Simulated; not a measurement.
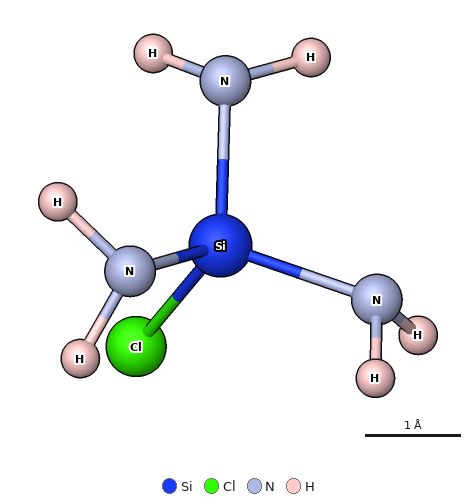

Figure 1. The starting structure (ball-and-stick view, seen at a tilt).

# Molecular dynamics, with input and output: SiN3H6Cl (part 1 of 3)

The run: molecular dynamics of SiN3H6Cl. Method and program: RKS PBE-D4/STO-3G.

It belongs to a series of runs on one base structure; here: dynamics from the start.

Input
```yaml
crystal:
  periodic: [false, false, false]
  atoms:
    - { symbol: Si, position_ang: [0.008689, -0.006113, -0.258218] }
    - { symbol: Cl, position_ang: [0.148255, -0.104795, 1.918542] }
    - { symbol: "N", position_ang: [1.611475, -0.137089, -0.981488] }
    - { symbol: H, position_ang: [2.275682, -0.671924, -0.355433] }
    - { symbol: H, position_ang: [2.047327, 0.822531, -1.069632] }
    - { symbol: "N", position_ang: [-0.709468, 1.525744, -0.7567] }
    - { symbol: H, position_ang: [-1.762697, 1.434056, -0.793117] }
    - { symbol: H, position_ang: [-0.536423, 2.28353, -0.038804] }
    - { symbol: "N", position_ang: [-0.993636, -1.324629, -0.866271] }
    - { symbol: H, position_ang: [-1.690535, -1.644507, -0.136962] }
    - { symbol: H, position_ang: [-0.392868, -2.176804, -1.046018] }
basis:
  gaussian: { orbitals: STO-3G }
hamiltonian:
  xc: pbe
  dispersion: d4
md:
  timestep: 0.25
  n_steps: 150
  ensemble: nvt_langevin
  temperature: 500.0
  initial_velocities: maxwell_boltzmann
  seed: 524686
  friction: 0.005
  temperature_schedule:
    - { n_steps: 37, end_temperature: 500.0 }
    - { n_steps: 113, end_temperature: 10.0 }
```

Launched with:
```bash
dft run input.yaml --threads 1 --pin off --max-ram 2048MiB --backend cpu --events-out ev --progress --plain --runs-dir out
```

What the program printed
```
Engine: dft, aarch64-unknown-linux-gnu
Functional definition: PBE
  parameter kappa = 0.804
  parameter beta = 0.06672455060314922
  exchange = pbe_x(kappa = kappa, mu = beta*pi^2/3)
  correlation = pbe_c(beta = beta)
535 factors; integrals over basis functions are off by at most 1.0e-5 eV
mean field evaluation 1: about -24662.9809 eV, gradient 3.8e1 eV
mean field evaluation 2: about -24655.3248 eV, gradient 6.4e1 eV
mean field evaluation 4: about -24667.9700 eV, gradient 2.4e0 eV
mean field evaluation 8: about -24667.9202 eV, gradient 3.4e-2 eV
mean field -24667.92019635 eV, -906.5293466991 hartree, gradient 3.8e-5 eV, S^2 0.000000; 0 other end points of the search recorded, 0 dependent functions left out
the calculation of the forces begins
reference -24667.92022289 eV, -906.5293476744 hartree; 29, 29 occupied and 10, 10 virtual orbitals, 535 factors
md step     0: t =     0.00 fs  T =   454.5 K (target 500.0 K)  F+E_penalty+E_count = -24668.19150050 eV  E_kin = 0.646300 eV  (22 SCF iters)
these checks for a lower state are left out or cut short: starts, cluster_reference, orbital_swaps, neighbouring_geometries, increment
535 factors; integrals over basis functions are off by at most 1.0e-5 eV
mean field evaluation 16: about -24667.9881 eV, gradient 1.6e-3 eV
mean field -24667.91379203 eV, -906.5291113447 hartree, gradient 1.3e-5 eV, S^2 0.000000; 0 other end points of the search recorded, 0 dependent functions left out
the calculation of the forces begins
reference -24667.91381859 eV, -906.5291123208 hartree; 29, 29 occupied and 10, 10 virtual orbitals, 535 factors
md step     1: t =     0.25 fs  T =   458.8 K (target 500.0 K)  F+E_penalty+E_count = -24668.18499369 eV  E_kin = 0.652394 eV  (26 SCF iters)
[... from here on the SCF iterations and repeated set-up lines of each step are left out, up to the last step ...]
md step     2: t =     0.50 fs  T =   456.0 K (target 500.0 K)  F+E_penalty+E_count = -24668.16632403 eV  E_kin = 0.648435 eV  (26 SCF iters)
md step     3: t =     0.75 fs  T =   438.5 K (target 500.0 K)  F+E_penalty+E_count = -24668.13737102 eV  E_kin = 0.623456 eV  (26 SCF iters)
md step     4: t =     1.00 fs  T =   425.4 K (target 500.0 K)  F+E_penalty+E_count = -24668.10085728 eV  E_kin = 0.604899 eV  (26 SCF iters)
md step     5: t =     1.25 fs  T =   408.0 K (target 500.0 K)  F+E_penalty+E_count = -24668.05954958 eV  E_kin = 0.580113 eV  (26 SCF iters)
md step     6: t =     1.50 fs  T =   387.8 K (target 500.0 K)  F+E_penalty+E_count = -24668.01649445 eV  E_kin = 0.551454 eV  (26 SCF iters)
md step     7: t =     1.75 fs  T =   349.9 K (target 500.0 K)  F+E_penalty+E_count = -24667.97589025 eV  E_kin = 0.497532 eV  (26 SCF iters)
md step     8: t =     2.00 fs  T =   334.5 K (target 500.0 K)  F+E_penalty+E_count = -24667.94059315 eV  E_kin = 0.475570 eV  (26 SCF iters)
md step     9: t =     2.25 fs  T =   313.0 K (target 500.0 K)  F+E_penalty+E_count = -24667.91224600 eV  E_kin = 0.445009 eV  (20 SCF iters)
md step    10: t =     2.50 fs  T =   299.4 K (target 500.0 K)  F+E_penalty+E_count = -24667.89190243 eV  E_kin = 0.425734 eV  (20 SCF iters)
md step    11: t =     2.75 fs  T =   285.6 K (target 500.0 K)  F+E_penalty+E_count = -24667.88046320 eV  E_kin = 0.406069 eV  (20 SCF iters)
md step    12: t =     3.00 fs  T =   279.9 K (target 500.0 K)  F+E_penalty+E_count = -24667.87762861 eV  E_kin = 0.397970 eV  (20 SCF iters)
md step    13: t =     3.25 fs  T =   286.2 K (target 500.0 K)  F+E_penalty+E_count = -24667.88246797 eV  E_kin = 0.406983 eV  (20 SCF iters)
md step    14: t =     3.50 fs  T =   298.7 K (target 500.0 K)  F+E_penalty+E_count = -24667.89474107 eV  E_kin = 0.424694 eV  (20 SCF iters)
md step    15: t =     3.75 fs  T =   300.4 K (target 500.0 K)  F+E_penalty+E_count = -24667.91242263 eV  E_kin = 0.427112 eV  (26 SCF iters)
md step    16: t =     4.00 fs  T =   324.0 K (target 500.0 K)  F+E_penalty+E_count = -24667.93367044 eV  E_kin = 0.460702 eV  (26 SCF iters)
md step    17: t =     4.25 fs  T =   331.1 K (target 500.0 K)  F+E_penalty+E_count = -24667.95613238 eV  E_kin = 0.470730 eV  (26 SCF iters)
md step    18: t =     4.50 fs  T =   338.1 K (target 500.0 K)  F+E_penalty+E_count = -24667.97606557 eV  E_kin = 0.480692 eV  (23 SCF iters)
md step    19: t =     4.75 fs  T =   348.0 K (target 500.0 K)  F+E_penalty+E_count = -24667.99062519 eV  E_kin = 0.494817 eV  (26 SCF iters)
md step    20: t =     5.00 fs  T =   361.7 K (target 500.0 K)  F+E_penalty+E_count = -24667.99764889 eV  E_kin = 0.514321 eV  (26 SCF iters)
md step    21: t =     5.25 fs  T =   358.4 K (target 500.0 K)  F+E_penalty+E_count = -24667.99530881 eV  E_kin = 0.509534 eV  (26 SCF iters)
md step    22: t =     5.50 fs  T =   359.9 K (target 500.0 K)  F+E_penalty+E_count = -24667.98270695 eV  E_kin = 0.511774 eV  (26 SCF iters)
md step    23: t =     5.75 fs  T =   356.5 K (target 500.0 K)  F+E_penalty+E_count = -24667.95983550 eV  E_kin = 0.506938 eV  (26 SCF iters)
md step    24: t =     6.00 fs  T =   334.2 K (target 500.0 K)  F+E_penalty+E_count = -24667.92808053 eV  E_kin = 0.475180 eV  (26 SCF iters)
md step    25: t =     6.25 fs  T =   294.4 K (target 500.0 K)  F+E_penalty+E_count = -24667.89061576 eV  E_kin = 0.418546 eV  (26 SCF iters)
md step    26: t =     6.50 fs  T =   280.4 K (target 500.0 K)  F+E_penalty+E_count = -24667.85107437 eV  E_kin = 0.398739 eV  (26 SCF iters)
md step    27: t =     6.75 fs  T =   252.2 K (target 500.0 K)  F+E_penalty+E_count = -24667.81299512 eV  E_kin = 0.358623 eV  (26 SCF iters)
md step    28: t =     7.00 fs  T =   227.7 K (target 500.0 K)  F+E_penalty+E_count = -24667.78134076 eV  E_kin = 0.323806 eV  (25 SCF iters)
md step    29: t =     7.25 fs  T =   213.0 K (target 500.0 K)  F+E_penalty+E_count = -24667.76217945 eV  E_kin = 0.302915 eV  (20 SCF iters)
md step    30: t =     7.50 fs  T =   211.2 K (target 500.0 K)  F+E_penalty+E_count = -24667.75895575 eV  E_kin = 0.300233 eV  (20 SCF iters)
md step    31: t =     7.75 fs  T =   218.8 K (target 500.0 K)  F+E_penalty+E_count = -24667.77088859 eV  E_kin = 0.311043 eV  (20 SCF iters)
md step    32: t =     8.00 fs  T =   239.4 K (target 500.0 K)  F+E_penalty+E_count = -24667.79712727 eV  E_kin = 0.340382 eV  (20 SCF iters)
md step    33: t =     8.25 fs  T =   263.3 K (target 500.0 K)  F+E_penalty+E_count = -24667.83433395 eV  E_kin = 0.374397 eV  (20 SCF iters)
md step    34: t =     8.50 fs  T =   296.8 K (target 500.0 K)  F+E_penalty+E_count = -24667.87898433 eV  E_kin = 0.422034 eV  (26 SCF iters)
md step    35: t =     8.75 fs  T =   311.9 K (target 500.0 K)  F+E_penalty+E_count = -24667.92540173 eV  E_kin = 0.443522 eV  (26 SCF iters)
md step    36: t =     9.00 fs  T =   337.7 K (target 500.0 K)  F+E_penalty+E_count = -24667.96684921 eV  E_kin = 0.480199 eV  (26 SCF iters)
md step    37: t =     9.25 fs  T =   369.8 K (target 500.0 K)  F+E_penalty+E_count = -24667.99978127 eV  E_kin = 0.525867 eV  (23 SCF iters)
md step    38: t =     9.50 fs  T =   388.3 K (target 497.8 K)  F+E_penalty+E_count = -24668.02022664 eV  E_kin = 0.552058 eV  (26 SCF iters)
md step    39: t =     9.75 fs  T =   381.4 K (target 493.5 K)  F+E_penalty+E_count = -24668.02570814 eV  E_kin = 0.542242 eV  (26 SCF iters)
md step    40: t =    10.00 fs  T =   363.5 K (target 489.2 K)  F+E_penalty+E_count = -24668.01655065 eV  E_kin = 0.516826 eV  (26 SCF iters)
md step    41: t =    10.25 fs  T =   362.3 K (target 484.8 K)  F+E_penalty+E_count = -24667.99425583 eV  E_kin = 0.515208 eV  (26 SCF iters)
md step    42: t =    10.50 fs  T =   355.5 K (target 480.5 K)  F+E_penalty+E_count = -24667.96140312 eV  E_kin = 0.505538 eV  (26 SCF iters)
md step    43: t =    10.75 fs  T =   330.6 K (target 476.2 K)  F+E_penalty+E_count = -24667.92142956 eV  E_kin = 0.469997 eV  (26 SCF iters)
md step    44: t =    11.00 fs  T =   289.7 K (target 471.8 K)  F+E_penalty+E_count = -24667.87882899 eV  E_kin = 0.411980 eV  (26 SCF iters)
md step    45: t =    11.25 fs  T =   262.9 K (target 467.5 K)  F+E_penalty+E_count = -24667.83839575 eV  E_kin = 0.373845 eV  (26 SCF iters)
md step    46: t =    11.50 fs  T =   250.0 K (target 463.1 K)  F+E_penalty+E_count = -24667.80253329 eV  E_kin = 0.355498 eV  (20 SCF iters)
md step    47: t =    11.75 fs  T =   233.0 K (target 458.8 K)  F+E_penalty+E_count = -24667.77313997 eV  E_kin = 0.331246 eV  (20 SCF iters)
md step    48: t =    12.00 fs  T =   224.6 K (target 454.5 K)  F+E_penalty+E_count = -24667.75293022 eV  E_kin = 0.319296 eV  (20 SCF iters)
md step    49: t =    12.25 fs  T =   219.8 K (target 450.1 K)  F+E_penalty+E_count = -24667.74272024 eV  E_kin = 0.312527 eV  (20 SCF iters)
md step    50: t =    12.50 fs  T =   218.7 K (target 445.8 K)  F+E_penalty+E_count = -24667.74139804 eV  E_kin = 0.310969 eV  (20 SCF iters)
md step    51: t =    12.75 fs  T =   228.6 K (target 441.5 K)  F+E_penalty+E_count = -24667.74793370 eV  E_kin = 0.325066 eV  (20 SCF iters)
md step    52: t =    13.00 fs  T =   228.6 K (target 437.1 K)  F+E_penalty+E_count = -24667.76225417 eV  E_kin = 0.325093 eV  (20 SCF iters)
md step    53: t =    13.25 fs  T =   248.4 K (target 432.8 K)  F+E_penalty+E_count = -24667.78351770 eV  E_kin = 0.353250 eV  (20 SCF iters)
md step    54: t =    13.50 fs  T =   272.1 K (target 428.5 K)  F+E_penalty+E_count = -24667.80899421 eV  E_kin = 0.386873 eV  (20 SCF iters)
md step    55: t =    13.75 fs  T =   292.9 K (target 424.1 K)  F+E_penalty+E_count = -24667.83556748 eV  E_kin = 0.416406 eV  (26 SCF iters)
md step    56: t =    14.00 fs  T =   314.6 K (target 419.8 K)  F+E_penalty+E_count = -24667.86000844 eV  E_kin = 0.447325 eV  (26 SCF iters)
md step    57: t =    14.25 fs  T =   324.5 K (target 415.4 K)  F+E_penalty+E_count = -24667.87972745 eV  E_kin = 0.461443 eV  (23 SCF iters)
md step    58: t =    14.50 fs  T =   334.3 K (target 411.1 K)  F+E_penalty+E_count = -24667.89259524 eV  E_kin = 0.475328 eV  (26 SCF iters)
md step    59: t =    14.75 fs  T =   332.1 K (target 406.8 K)  F+E_penalty+E_count = -24667.89667978 eV  E_kin = 0.472130 eV  (26 SCF iters)
md step    60: t =    15.00 fs  T =   318.0 K (target 402.4 K)  F+E_penalty+E_count = -24667.89152045 eV  E_kin = 0.452199 eV  (26 SCF iters)
md step    61: t =    15.25 fs  T =   310.8 K (target 398.1 K)  F+E_penalty+E_count = -24667.87769481 eV  E_kin = 0.441919 eV  (26 SCF iters)
md step    62: t =    15.50 fs  T =   292.2 K (target 393.8 K)  F+E_penalty+E_count = -24667.85620755 eV  E_kin = 0.415411 eV  (26 SCF iters)
md step    63: t =    15.75 fs  T =   272.4 K (target 389.4 K)  F+E_penalty+E_count = -24667.82927154 eV  E_kin = 0.387254 eV  (26 SCF iters)
md step    64: t =    16.00 fs  T =   246.7 K (target 385.1 K)  F+E_penalty+E_count = -24667.79910837 eV  E_kin = 0.350817 eV  (26 SCF iters)
md step    65: t =    16.25 fs  T =   228.3 K (target 380.8 K)  F+E_penalty+E_count = -24667.76873931 eV  E_kin = 0.324637 eV  (26 SCF iters)
md step    66: t =    16.50 fs  T =   209.3 K (target 376.4 K)  F+E_penalty+E_count = -24667.74288523 eV  E_kin = 0.297654 eV  (20 SCF iters)
md step    67: t =    16.75 fs  T =   200.6 K (target 372.1 K)  F+E_penalty+E_count = -24667.72558531 eV  E_kin = 0.285156 eV  (20 SCF iters)
md step    68: t =    17.00 fs  T =   198.3 K (target 367.7 K)  F+E_penalty+E_count = -24667.71974910 eV  E_kin = 0.281977 eV  (20 SCF iters)
md step    69: t =    17.25 fs  T =   201.2 K (target 363.4 K)  F+E_penalty+E_count = -24667.72683261 eV  E_kin = 0.286141 eV  (20 SCF iters)
md step    70: t =    17.50 fs  T =   214.1 K (target 359.1 K)  F+E_penalty+E_count = -24667.74623060 eV  E_kin = 0.304365 eV  (20 SCF iters)
md step    71: t =    17.75 fs  T =   233.1 K (target 354.7 K)  F+E_penalty+E_count = -24667.77505033 eV  E_kin = 0.331422 eV  (19 SCF iters)
md step    72: t =    18.00 fs  T =   266.0 K (target 350.4 K)  F+E_penalty+E_count = -24667.80914600 eV  E_kin = 0.378230 eV  (25 SCF iters)
md step    73: t =    18.25 fs  T =   295.7 K (target 346.1 K)  F+E_penalty+E_count = -24667.84375598 eV  E_kin = 0.420382 eV  (26 SCF iters)
md step    74: t =    18.50 fs  T =   315.7 K (target 341.7 K)  F+E_penalty+E_count = -24667.87380074 eV  E_kin = 0.448922 eV  (26 SCF iters)
md step    75: t =    18.75 fs  T =   331.8 K (target 337.4 K)  F+E_penalty+E_count = -24667.89537888 eV  E_kin = 0.471737 eV  (26 SCF iters)
md step    76: t =    19.00 fs  T =   341.9 K (target 333.1 K)  F+E_penalty+E_count = -24667.90615274 eV  E_kin = 0.486087 eV  (26 SCF iters)
md step    77: t =    19.25 fs  T =   341.2 K (target 328.7 K)  F+E_penalty+E_count = -24667.90529298 eV  E_kin = 0.485068 eV  (23 SCF iters)
md step    78: t =    19.50 fs  T =   335.6 K (target 324.4 K)  F+E_penalty+E_count = -24667.89309903 eV  E_kin = 0.477140 eV  (26 SCF iters)
md step    79: t =    19.75 fs  T =   314.6 K (target 320.0 K)  F+E_penalty+E_count = -24667.87061186 eV  E_kin = 0.447271 eV  (26 SCF iters)
md step    80: t =    20.00 fs  T =   292.0 K (target 315.7 K)  F+E_penalty+E_count = -24667.83995177 eV  E_kin = 0.415131 eV  (27 SCF iters)
md step    81: t =    20.25 fs  T =   273.0 K (target 311.4 K)  F+E_penalty+E_count = -24667.80445606 eV  E_kin = 0.388109 eV  (27 SCF iters)
md step    82: t =    20.50 fs  T =   250.4 K (target 307.0 K)  F+E_penalty+E_count = -24667.76757598 eV  E_kin = 0.356092 eV  (27 SCF iters)
md step    83: t =    20.75 fs  T =   226.4 K (target 302.7 K)  F+E_penalty+E_count = -24667.73283833 eV  E_kin = 0.321977 eV  (21 SCF iters)
md step    84: t =    21.00 fs  T =   196.9 K (target 298.4 K)  F+E_penalty+E_count = -24667.70362913 eV  E_kin = 0.279941 eV  (21 SCF iters)
md step    85: t =    21.25 fs  T =   179.0 K (target 294.0 K)  F+E_penalty+E_count = -24667.68240171 eV  E_kin = 0.254523 eV  (21 SCF iters)
md step    86: t =    21.50 fs  T =   172.3 K (target 289.7 K)  F+E_penalty+E_count = -24667.67026776 eV  E_kin = 0.245046 eV  (21 SCF iters)
md step    87: t =    21.75 fs  T =   167.7 K (target 285.4 K)  F+E_penalty+E_count = -24667.66660644 eV  E_kin = 0.238431 eV  (20 SCF iters)
md step    88: t =    22.00 fs  T =   168.8 K (target 281.0 K)  F+E_penalty+E_count = -24667.67046341 eV  E_kin = 0.240017 eV  (20 SCF iters)
md step    89: t =    22.25 fs  T =   173.8 K (target 276.7 K)  F+E_penalty+E_count = -24667.68038001 eV  E_kin = 0.247185 eV  (21 SCF iters)
md step    90: t =    22.50 fs  T =   186.2 K (target 272.3 K)  F+E_penalty+E_count = -24667.69571105 eV  E_kin = 0.264798 eV  (21 SCF iters)
md step    91: t =    22.75 fs  T =   197.6 K (target 268.0 K)  F+E_penalty+E_count = -24667.71499415 eV  E_kin = 0.280928 eV  (21 SCF iters)
md step    92: t =    23.00 fs  T =   213.6 K (target 263.7 K)  F+E_penalty+E_count = -24667.73515646 eV  E_kin = 0.303681 eV  (26 SCF iters)
md step    93: t =    23.25 fs  T =   227.2 K (target 259.3 K)  F+E_penalty+E_count = -24667.75397735 eV  E_kin = 0.323037 eV  (26 SCF iters)
md step    94: t =    23.50 fs  T =   233.9 K (target 255.0 K)  F+E_penalty+E_count = -24667.76964687 eV  E_kin = 0.332597 eV  (26 SCF iters)
md step    95: t =    23.75 fs  T =   244.1 K (target 250.7 K)  F+E_penalty+E_count = -24667.78090980 eV  E_kin = 0.347124 eV  (26 SCF iters)
md step    96: t =    24.00 fs  T =   243.2 K (target 246.3 K)  F+E_penalty+E_count = -24667.78655232 eV  E_kin = 0.345824 eV  (26 SCF iters)
md step    97: t =    24.25 fs  T =   233.3 K (target 242.0 K)  F+E_penalty+E_count = -24667.78550892 eV  E_kin = 0.331665 eV  (23 SCF iters)
md step    98: t =    24.50 fs  T =   229.5 K (target 237.7 K)  F+E_penalty+E_count = -24667.77769178 eV  E_kin = 0.326362 eV  (26 SCF iters)
md step    99: t =    24.75 fs  T =   221.7 K (target 233.3 K)  F+E_penalty+E_count = -24667.76450388 eV  E_kin = 0.315289 eV  (26 SCF iters)
md step   100: t =    25.00 fs  T =   218.8 K (target 229.0 K)  F+E_penalty+E_count = -24667.74794184 eV  E_kin = 0.311089 eV  (26 SCF iters)
md step   101: t =    25.25 fs  T =   205.0 K (target 224.6 K)  F+E_penalty+E_count = -24667.72953554 eV  E_kin = 0.291423 eV  (26 SCF iters)
md step   102: t =    25.50 fs  T =   194.2 K (target 220.3 K)  F+E_penalty+E_count = -24667.71217981 eV  E_kin = 0.276058 eV  (26 SCF iters)
md step   103: t =    25.75 fs  T =   178.9 K (target 216.0 K)  F+E_penalty+E_count = -24667.69915736 eV  E_kin = 0.254394 eV  (20 SCF iters)
md step   104: t =    26.00 fs  T =   172.3 K (target 211.6 K)  F+E_penalty+E_count = -24667.69417351 eV  E_kin = 0.244925 eV  (20 SCF iters)
md step   105: t =    26.25 fs  T =   175.0 K (target 207.3 K)  F+E_penalty+E_count = -24667.69900884 eV  E_kin = 0.248809 eV  (20 SCF iters)
md step   106: t =    26.50 fs  T =   191.5 K (target 203.0 K)  F+E_penalty+E_count = -24667.71419122 eV  E_kin = 0.272274 eV  (20 SCF iters)
md step   107: t =    26.75 fs  T =   211.0 K (target 198.6 K)  F+E_penalty+E_count = -24667.73887893 eV  E_kin = 0.300029 eV  (20 SCF iters)
md step   108: t =    27.00 fs  T =   226.3 K (target 194.3 K)  F+E_penalty+E_count = -24667.77015079 eV  E_kin = 0.321812 eV  (20 SCF iters)
md step   109: t =    27.25 fs  T =   254.7 K (target 190.0 K)  F+E_penalty+E_count = -24667.80484987 eV  E_kin = 0.362090 eV  (26 SCF iters)
md step   110: t =    27.50 fs  T =   275.8 K (target 185.6 K)  F+E_penalty+E_count = -24667.83899146 eV  E_kin = 0.392152 eV  (26 SCF iters)
md step   111: t =    27.75 fs  T =   302.2 K (target 181.3 K)  F+E_penalty+E_count = -24667.86882020 eV  E_kin = 0.429676 eV  (25 SCF iters)
md step   112: t =    28.00 fs  T =   317.1 K (target 176.9 K)  F+E_penalty+E_count = -24667.89139619 eV  E_kin = 0.450913 eV  (25 SCF iters)
md step   113: t =    28.25 fs  T =   331.6 K (target 172.6 K)  F+E_penalty+E_count = -24667.90468601 eV  E_kin = 0.471458 eV  (26 SCF iters)
md step   114: t =    28.50 fs  T =   334.1 K (target 168.3 K)  F+E_penalty+E_count = -24667.90770428 eV  E_kin = 0.474993 eV  (26 SCF iters)
md step   115: t =    28.75 fs  T =   329.8 K (target 163.9 K)  F+E_penalty+E_count = -24667.90167893 eV  E_kin = 0.468953 eV  (26 SCF iters)
md step   116: t =    29.00 fs  T =   317.0 K (target 159.6 K)  F+E_penalty+E_count = -24667.88887420 eV  E_kin = 0.450739 eV  (26 SCF iters)
md step   117: t =    29.25 fs  T =   308.2 K (target 155.3 K)  F+E_penalty+E_count = -24667.87151267 eV  E_kin = 0.438256 eV  (23 SCF iters)
md step   118: t =    29.50 fs  T =   294.7 K (target 150.9 K)  F+E_penalty+E_count = -24667.85169204 eV  E_kin = 0.418990 eV  (25 SCF iters)
md step   119: t =    29.75 fs  T =   275.0 K (target 146.6 K)  F+E_penalty+E_count = -24667.83173454 eV  E_kin = 0.391006 eV  (26 SCF iters)
md step   120: t =    30.00 fs  T =   258.4 K (target 142.3 K)  F+E_penalty+E_count = -24667.81380821 eV  E_kin = 0.367366 eV  (19 SCF iters)
md step   121: t =    30.25 fs  T =   246.2 K (target 137.9 K)  F+E_penalty+E_count = -24667.79932265 eV  E_kin = 0.350115 eV  (20 SCF iters)
md step   122: t =    30.50 fs  T =   245.6 K (target 133.6 K)  F+E_penalty+E_count = -24667.78831345 eV  E_kin = 0.349180 eV  (20 SCF iters)
md step   123: t =    30.75 fs  T =   239.1 K (target 129.2 K)  F+E_penalty+E_count = -24667.78100973 eV  E_kin = 0.339968 eV  (20 SCF iters)
md step   124: t =    31.00 fs  T =   239.8 K (target 124.9 K)  F+E_penalty+E_count = -24667.77838530 eV  E_kin = 0.340969 eV  (19 SCF iters)
md step   125: t =    31.25 fs  T =   242.5 K (target 120.6 K)  F+E_penalty+E_count = -24667.78034728 eV  E_kin = 0.344730 eV  (19 SCF iters)
md step   126: t =    31.50 fs  T =   242.9 K (target 116.2 K)  F+E_penalty+E_count = -24667.78587935 eV  E_kin = 0.345406 eV  (20 SCF iters)
md step   127: t =    31.75 fs  T =   251.3 K (target 111.9 K)  F+E_penalty+E_count = -24667.79424529 eV  E_kin = 0.357336 eV  (20 SCF iters)
md step   128: t =    32.00 fs  T =   261.3 K (target 107.6 K)  F+E_penalty+E_count = -24667.80482990 eV  E_kin = 0.371535 eV  (20 SCF iters)
md step   129: t =    32.25 fs  T =   266.1 K (target 103.2 K)  F+E_penalty+E_count = -24667.81735937 eV  E_kin = 0.378333 eV  (19 SCF iters)
md step   130: t =    32.50 fs  T =   277.2 K (target 98.9 K)  F+E_penalty+E_count = -24667.83065656 eV  E_kin = 0.394089 eV  (20 SCF iters)
md step   131: t =    32.75 fs  T =   283.3 K (target 94.6 K)  F+E_penalty+E_count = -24667.84257962 eV  E_kin = 0.402801 eV  (26 SCF iters)
```

Run time: the PBE-D4/STO-3G dynamics run behind this (11 atoms in its input) needed 5.6 min of wall time on one thread of Arm Neoverse V1, with a peak memory of 0.095 GiB. The host was shared, and the program was a development build.
